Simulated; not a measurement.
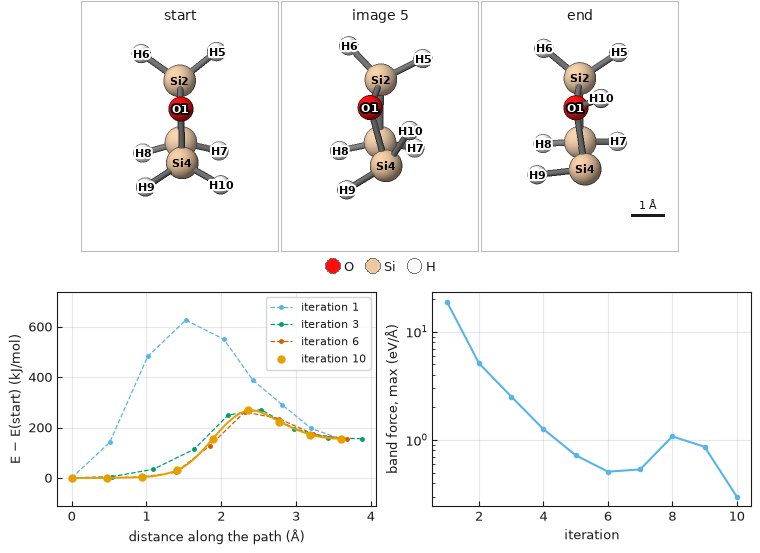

A search for the minimum-energy path of Si3H6O by the nudged elastic band. Images are numbered from 0 (start) to 8 (end). The plot follows the band through its iterations. A ball-and-stick model, seen from a free direction.

Theory: UKS revPBE-D4/STO-3G. Set-up: 7 movable images; climbing image; force threshold 0.5 eV/Å; iteration limit 60; starting path through a guess of the saddle point.

Question: Judge this run.

Answer: The run is converged, with reservations. The band converged in 10 iterations. The largest component of the band force went from 19 to 0.3 eV/Å. The climbing image converged on the top of the path. Its curvatures weren't checked. The force threshold is loose. The first iteration put the highest image at 625.9 kJ/mol. The energy climbs by 267.5 kJ/mol to image 5 and then falls by 112.0 kJ/mol, so the end point sits at +155.5 kJ/mol.

Limits of the set-up: STO-3G is a minimal basis, so the numbers are rough.

The revPBE-D4/STO-3G path search behind this (10 atoms in its input) took 1.8 min on one thread of Intel Xeon 6975P-C (Granite Rapids), with a peak memory of 0.14 GiB. The host was shared, so the time is rough. The program was a development build.
